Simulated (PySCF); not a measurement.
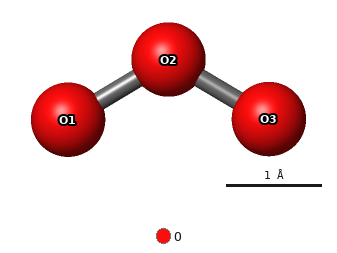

Fig. 1: The structure (ball-and-stick view, seen on its broad side; atoms are numbered from 1 in the order of the input). Bond lengths as drawn: O–O 1.23 Å.

## O3: one change and its effect

System: O3 (ozone).
Method of run 1: TDDFT CAM-B3LYP/def2-SVPD, vertical, gas phase, core orbitals frozen in the response (PySCF 2.14.0).

The geometry comes from this level: PBE0-D3(BJ)/def2-SVP. Text and figures count atoms from 1; the logs count them from 0 in places.

### Input file, run 1
```
{"job": {"kind": "uv", "xc": "CAM-B3LYP", "basis": "def2-SVPD", "ip": true}, "charge": 0, "multiplicity": 1}
O     -1.011916    -0.401259     0.060550
O     -0.062267     0.380901    -0.035655
O      1.080743    -0.081921    -0.069896
```

The first line tells a small driver script what to run in PySCF; the rest is the geometry in Å.

Launched with:
```bash
OMP_NUM_THREADS=1 python <driver script> task.json out
```

Hardware: 1 CPU thread, shared host.

### Output (run 1)
```
coarse grid: 3264 points
cycle   1  E = -224.9771924807  dE =  7.020e-01  |g| = 9.170e-01  |ddm| = 2.255e+00
cycle   2  E = -224.7520432029  dE =  2.251e-01  |g| = 1.515e+00  |ddm| = 1.531e+00
cycle   3  E = -225.1228369018  dE = -3.708e-01  |g| = 5.640e-02  |ddm| = 8.988e-01
cycle   4  E = -225.1233304211  dE = -4.935e-04  |g| = 2.113e-02  |ddm| = 8.000e-02
cycle   5  E = -225.1233872686  dE = -5.685e-05  |g| = 1.109e-02  |ddm| = 1.863e-02
cycle   6  E = -225.1234008369  dE = -1.357e-05  |g| = 7.395e-03  |ddm| = 1.162e-02
cycle   7  E = -225.1234113976  dE = -1.056e-05  |g| = 7.546e-04  |ddm| = 5.402e-03
cycle   8  E = -225.1234115811  dE = -1.836e-07  |g| = 1.017e-04  |ddm| = 1.331e-03
final grid: 33624 points
cycle   9  E = -225.1771418656  dE = -5.118e-06  |g| = 1.478e-03  |ddm| = 1.706e-02
cycle  10  E = -225.1771419788  dE = -1.132e-07  |g| = 1.436e-03  |ddm| = 2.346e-03
cycle  11  E = -225.1771422778  dE = -2.990e-07  |g| = 6.066e-04  |ddm| = 1.158e-03
cycle  12  E = -225.1771423378  dE = -6.007e-08  |g| = 1.773e-04  |ddm| = 4.603e-04
cycle  13  E = -225.1771423419  dE = -4.057e-09  |g| = 1.137e-04  |ddm| = 1.802e-04
cycle  14  E = -225.1771423443  dE = -2.376e-09  |g| = 6.091e-06  |ddm| = 8.359e-05
cycle  15  E = -225.1771423443  dE = -1.739e-11  |g| = 2.198e-06  |ddm| = 1.166e-05
converged SCF energy = -225.1771423443

Static polarisability (au): isotropic 18.234, principal 11.408 13.250 30.044

Singlet excitations
state   eV       nm        f      main configurations
  1   2.1785    569.1   0.00001   H->L 1.00
  2   2.5158    492.8   0.00000   H-1->L 1.00
  3   5.5312    224.2   0.14274   H-2->L 0.94
  4   9.5268    130.1   0.00000   H-3->L 0.98
  5   9.5392    130.0   0.00205   H-4->L 0.98
  6   9.9308    124.8   0.00853   H->L+3 0.52, H->L+5 0.15, H->L+1 0.13
  7  10.1150    122.6   0.00781   H->L+1 0.72, H->L+3 0.14, H-1->L+2 0.10
  8  10.2339    121.2   0.01989   H->L+2 0.43, H-1->L+3 0.43
  9  10.5259    117.8   0.00082   H-1->L+1 0.71, H-1->L+5 0.16
 10  10.5472    117.6   0.00000   H-2->L+3 0.51, H-2->L+5 0.20, H-2->L+10 0.15

Triplet excitations (Tamm-Dancoff, eV): 1.3590 1.4102 1.8422 8.1418
Vertical ionisation energy (delta-SCF) = 13.3467 eV
Vertical electron affinity (delta-SCF) = 2.3527 eV
```

The input of run 2 differs as follows (lines with − go, lines with + come):
```diff
-"xc": "CAM-B3LYP"
+"xc": "wB97X-D"
```

Predict how the results change.

The total energies belong to different methods, so their difference says nothing on which is more stable or more accurate. The HOMO goes from −11.50 to −11.90 eV. The LUMO goes from −3.92 to −3.22 eV. The strongest computed line goes from 5.53 to 5.61 eV (the strongest in each run, whichever transition that is). The functional changes from CAM-B3LYP to wB97X-D. The SCF takes 14 iterations against 15.

### Output (run 2)
```
coarse grid: 3264 points
cycle   1  E = -224.9718165912  dE =  6.835e-01  |g| = 9.343e-01  |ddm| = 2.311e+00
cycle   2  E = -224.7904387091  dE =  1.814e-01  |g| = 1.446e+00  |ddm| = 1.516e+00
cycle   3  E = -225.1247533256  dE = -3.343e-01  |g| = 5.418e-02  |ddm| = 8.844e-01
cycle   4  E = -225.1252320476  dE = -4.787e-04  |g| = 1.900e-02  |ddm| = 7.451e-02
cycle   5  E = -225.1252920652  dE = -6.002e-05  |g| = 7.097e-03  |ddm| = 1.701e-02
cycle   6  E = -225.1252952236  dE = -3.158e-06  |g| = 6.453e-03  |ddm| = 8.914e-03
cycle   7  E = -225.1253032098  dE = -7.986e-06  |g| = 8.466e-04  |ddm| = 4.842e-03
final grid: 33624 points
cycle   8  E = -225.1703358322  dE = -2.347e-05  |g| = 3.477e-03  |ddm| = 4.090e-02
cycle   9  E = -225.1703309364  dE =  4.896e-06  |g| = 6.620e-03  |ddm| = 8.692e-03
cycle  10  E = -225.1703384429  dE = -7.506e-06  |g| = 9.230e-04  |ddm| = 4.301e-03
cycle  11  E = -225.1703385533  dE = -1.104e-07  |g| = 6.125e-04  |ddm| = 9.610e-04
cycle  12  E = -225.1703386278  dE = -7.449e-08  |g| = 8.184e-05  |ddm| = 6.456e-04
cycle  13  E = -225.1703386297  dE = -1.885e-09  |g| = 3.345e-05  |ddm| = 1.034e-04
cycle  14  E = -225.1703386303  dE = -5.643e-10  |g| = 8.384e-06  |ddm| = 8.022e-05
converged SCF energy = -225.1703386303

Static polarisability (au): isotropic 18.174, principal 11.433 13.253 29.837

Singlet excitations
state   eV       nm        f      main configurations
  1   2.1800    568.7   0.00001   H->L 1.00
  2   2.5186    492.3   0.00000   H-1->L 1.00
  3   5.6136    220.9   0.14457   H-2->L 0.94
  4   9.5860    129.3   0.00188   H-4->L 0.99
  5   9.6085    129.0   0.00000   H-3->L 0.98
  6  10.0320    123.6   0.00568   H->L+2 0.53, H->L+5 0.18, H->L+3 0.11
  7  10.4038    119.2   0.01998   H->L+1 0.39, H-1->L+3 0.28, H-1->L+2 0.14
  8  10.4084    119.1   0.01220   H->L+3 0.62, H->L+2 0.18, H-1->L+1 0.14
  9  10.7214    115.6   0.00000   H-2->L+2 0.48, H-2->L+5 0.25, H-2->L+3 0.12
 10  10.7406    115.4   0.00031   H-1->L+2 0.44, H-1->L+3 0.23, H-1->L+5 0.15

Triplet excitations (Tamm-Dancoff, eV): 1.4051 1.5631 1.8820 8.2765
Vertical ionisation energy (delta-SCF) = 13.2164 eV
Vertical electron affinity (delta-SCF) = 2.1717 eV
```

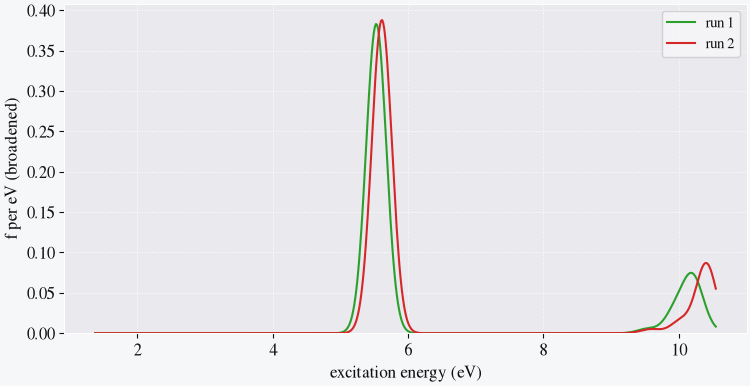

Fig. 2: Absorption of the two runs from their computed states, each broadened by a Gaussian of 0.35 eV full width; the range ends where the shorter list of states ends.

### The two runs side by side

```tsv
quantity	run 1	run 2
outcome	converged	converged
total energy (hartree)	−225.177142	−225.170339
HOMO (eV)	−11.50	−11.90
LUMO (eV)	−3.92	−3.22
dipole moment (D)	0.69	0.68
lowest excitation (eV)	2.18	2.18
SCF iterations	15	14
strongest computed line (eV)	5.53	5.61
basis functions	69	69
wall time (shared host)	8 s	7.3 s
```

Hardware for the timed runs behind this: one thread of Arm Neoverse V2. The machines were shared with other jobs.
